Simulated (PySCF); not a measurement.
**Excited-state calculation of C$_{5}$H$_{3}$F$_{3}$S**

The run: excited-state calculation of C$_{5}$H$_{3}$F$_{3}$S, SMILES Fc1cscc1C(F)F. Method and program: TDA B3LYP/cc-pVDZ, vertical, gas phase, core orbitals frozen in the response (PySCF 2.14.0).

The run did not end well. The geometry comes from this level: GFN2-xTB.

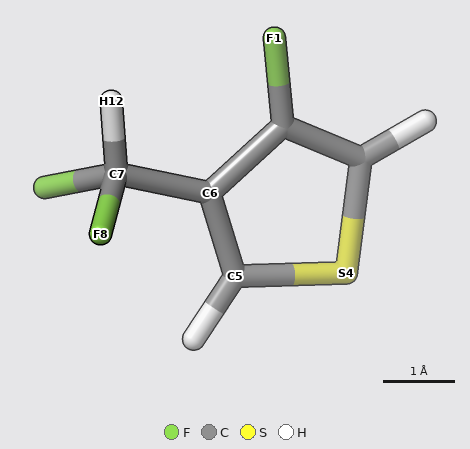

Figure 1. The structure as given in the input (stick view, seen at a tilt; atoms are numbered from 1 in the order of the input). Bond lengths as drawn: C–C 1.36 to 1.50 Å, C–F 1.34 to 1.36 Å, C–H 1.07 to 1.10 Å and C–S 1.71 to 1.72 Å.

The input:
```
{"job": {"kind": "uv", "xc": "B3LYP", "basis": "cc-pVDZ", "nstates": 25, "ntriplets": 2, "tda": true, "scf": {"diis": false, "max_cycle": 58}}, "charge": 0, "multiplicity": 1}
F     -0.612633     2.158147     0.095661
C     -0.828030     0.840311    -0.005662
C     -2.060539     0.283711    -0.126568
S     -1.946233    -1.424302    -0.231390
C     -0.241320    -1.375912    -0.110725
C      0.232715    -0.102617     0.005964
C      1.676699     0.266474     0.132472
F      2.390418    -0.176179    -0.934808
F      2.238683    -0.322254     1.219726
H     -3.008583     0.780112    -0.158594
H      0.331795    -2.281326    -0.129034
H      1.828225     1.353150     0.216930
```

The first line tells a small driver script what to run in PySCF; the rest is the geometry in Å.

Run as:
```bash
OMP_NUM_THREADS=1 python <driver script> task.json out
```

What the program printed:
```
final grid: 118720 points
cycle   1  E = -889.9436889815  dE =  1.703e+00  |g| = 8.475e-01  |ddm| = 7.022e+00
cycle   2  E = -889.8019205588  dE =  1.418e-01  |g| = 1.274e+00  |ddm| = 2.884e+00
cycle   3  E = -889.5487783313  dE =  2.531e-01  |g| = 1.742e+00  |ddm| = 3.797e+00
cycle   4  E = -888.5240203180  dE =  1.025e+00  |g| = 3.036e+00  |ddm| = 5.963e+00
cycle   5  E = -886.9035491971  dE =  1.620e+00  |g| = 3.954e+00  |ddm| = 8.764e+00
cycle   6  E = -865.8605470424  dE =  2.104e+01  |g| = 9.781e+00  |ddm| = 1.917e+01
cycle   7  E = -844.6850998629  dE =  2.118e+01  |g| = 9.192e+00  |ddm| = 5.791e+01
cycle   8  E = -743.5291176261  dE =  1.012e+02  |g| = 1.794e+01  |ddm| = 7.754e+01
cycle   9  E = -545.1603352004  dE =  1.984e+02  |g| = 2.181e+01  |ddm| = 8.117e+01
cycle  10  E = -667.0910496501  dE = -1.219e+02  |g| = 1.664e+01  |ddm| = 8.655e+01
cycle  11  E = -449.4839406903  dE =  2.176e+02  |g| = 2.315e+01  |ddm| = 9.224e+01
cycle  12  E = -615.3283244540  dE = -1.658e+02  |g| = 1.531e+01  |ddm| = 9.628e+01
cycle  13  E = -206.7847675562  dE =  4.085e+02  |g| = 2.302e+01  |ddm| = 1.137e+02
cycle  14  E = -429.7192348819  dE = -2.229e+02  |g| = 1.260e+01  |ddm| = 1.459e+02
cycle  15  E = -176.1307838447  dE =  2.536e+02  |g| = 1.881e+01  |ddm| = 1.452e+02
cycle  16  E = -429.8157631544  dE = -2.537e+02  |g| = 1.261e+01  |ddm| = 1.448e+02
cycle  17  E = -176.1213429084  dE =  2.537e+02  |g| = 1.881e+01  |ddm| = 1.448e+02
cycle  18  E = -429.8167142061  dE = -2.537e+02  |g| = 1.261e+01  |ddm| = 1.448e+02
cycle  19  E = -176.1212056044  dE =  2.537e+02  |g| = 1.881e+01  |ddm| = 1.448e+02
cycle  20  E = -429.8167272547  dE = -2.537e+02  |g| = 1.261e+01  |ddm| = 1.448e+02
cycle  21  E = -176.1212035710  dE =  2.537e+02  |g| = 1.881e+01  |ddm| = 1.448e+02
cycle  22  E = -429.8167274525  dE = -2.537e+02  |g| = 1.261e+01  |ddm| = 1.448e+02
cycle  23  E = -176.1212035392  dE =  2.537e+02  |g| = 1.881e+01  |ddm| = 1.448e+02
cycle  24  E = -429.8167274556  dE = -2.537e+02  |g| = 1.261e+01  |ddm| = 1.448e+02
cycle  25  E = -176.1212035387  dE =  2.537e+02  |g| = 1.881e+01  |ddm| = 1.448e+02
cycle  26  E = -429.8167274557  dE = -2.537e+02  |g| = 1.261e+01  |ddm| = 1.448e+02
cycle  27  E = -176.1212035386  dE =  2.537e+02  |g| = 1.881e+01  |ddm| = 1.448e+02
cycle  28  E = -429.8167274557  dE = -2.537e+02  |g| = 1.261e+01  |ddm| = 1.448e+02
cycle  29  E = -176.1212035386  dE =  2.537e+02  |g| = 1.881e+01  |ddm| = 1.448e+02
cycle  30  E = -429.8167274557  dE = -2.537e+02  |g| = 1.261e+01  |ddm| = 1.448e+02
cycle  31  E = -176.1212035386  dE =  2.537e+02  |g| = 1.881e+01  |ddm| = 1.448e+02
cycle  32  E = -429.8167274557  dE = -2.537e+02  |g| = 1.261e+01  |ddm| = 1.448e+02
cycle  33  E = -176.1212035386  dE =  2.537e+02  |g| = 1.881e+01  |ddm| = 1.448e+02
cycle  34  E = -429.8167274557  dE = -2.537e+02  |g| = 1.261e+01  |ddm| = 1.448e+02
cycle  35  E = -176.1212035386  dE =  2.537e+02  |g| = 1.881e+01  |ddm| = 1.448e+02
cycle  36  E = -429.8167274557  dE = -2.537e+02  |g| = 1.261e+01  |ddm| = 1.448e+02
cycle  37  E = -176.1212035386  dE =  2.537e+02  |g| = 1.881e+01  |ddm| = 1.448e+02
cycle  38  E = -429.8167274557  dE = -2.537e+02  |g| = 1.261e+01  |ddm| = 1.448e+02
cycle  39  E = -176.1212035386  dE =  2.537e+02  |g| = 1.881e+01  |ddm| = 1.448e+02
cycle  40  E = -429.8167274557  dE = -2.537e+02  |g| = 1.261e+01  |ddm| = 1.448e+02
cycle  41  E = -176.1212035386  dE =  2.537e+02  |g| = 1.881e+01  |ddm| = 1.448e+02
cycle  42  E = -429.8167274557  dE = -2.537e+02  |g| = 1.261e+01  |ddm| = 1.448e+02
cycle  43  E = -176.1212035386  dE =  2.537e+02  |g| = 1.881e+01  |ddm| = 1.448e+02
cycle  44  E = -429.8167274557  dE = -2.537e+02  |g| = 1.261e+01  |ddm| = 1.448e+02
cycle  45  E = -176.1212035386  dE =  2.537e+02  |g| = 1.881e+01  |ddm| = 1.448e+02
cycle  46  E = -429.8167274557  dE = -2.537e+02  |g| = 1.261e+01  |ddm| = 1.448e+02
cycle  47  E = -176.1212035386  dE =  2.537e+02  |g| = 1.881e+01  |ddm| = 1.448e+02
cycle  48  E = -429.8167274557  dE = -2.537e+02  |g| = 1.261e+01  |ddm| = 1.448e+02
cycle  49  E = -176.1212035386  dE =  2.537e+02  |g| = 1.881e+01  |ddm| = 1.448e+02
cycle  50  E = -429.8167274557  dE = -2.537e+02  |g| = 1.261e+01  |ddm| = 1.448e+02
cycle  51  E = -176.1212035386  dE =  2.537e+02  |g| = 1.881e+01  |ddm| = 1.448e+02
cycle  52  E = -429.8167274557  dE = -2.537e+02  |g| = 1.261e+01  |ddm| = 1.448e+02
cycle  53  E = -176.1212035386  dE =  2.537e+02  |g| = 1.881e+01  |ddm| = 1.448e+02
cycle  54  E = -429.8167274557  dE = -2.537e+02  |g| = 1.261e+01  |ddm| = 1.448e+02
cycle  55  E = -176.1212035386  dE =  2.537e+02  |g| = 1.881e+01  |ddm| = 1.448e+02
cycle  56  E = -429.8167274557  dE = -2.537e+02  |g| = 1.261e+01  |ddm| = 1.448e+02
cycle  57  E = -176.1212035386  dE =  2.537e+02  |g| = 1.881e+01  |ddm| = 1.448e+02
cycle  58  E = -429.8167274557  dE = -2.537e+02  |g| = 1.261e+01  |ddm| = 1.448e+02
SCF not converged, last energy = -429.8167274557
```

What the run reported:

- outcome: not converged
- total energy: −429.816727 hartree
- HOMO: −166.57 eV
- LUMO: −162.38 eV
- dipole moment: 545.62 D
- hardware: 1 CPU thread, shared host
- wall time: 47 s
- peak memory: 0.64 GiB

Some settings of this run were drawn to be unusual or wrong. The run did not converge. At least one of its steps failed, so the values that rest on that step are not results.

Hardware: one thread of Arm Neoverse V1. The machine was shared with other jobs.
